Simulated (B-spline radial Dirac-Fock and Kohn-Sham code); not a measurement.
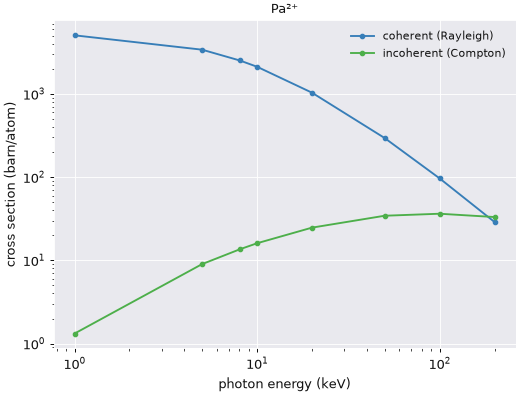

Coherent and incoherent photon scattering cross sections against photon energy, computed at the marked points and joined by straight lines. System: the ion Pa²⁺ in the configuration [Rn] 5f2 6d1, inside a Watson sphere of charge −2 and radius 1.6 Å that stands in for a crystal. Level of theory: Thomson × f² and Klein–Nishina × S on Dirac–Fock densities, without anomalous dispersion; calculated with a B-spline radial atomic code.

What are the two cross sections at 10.00 keV?

Coherent 2120 b, incoherent 16.1 b.
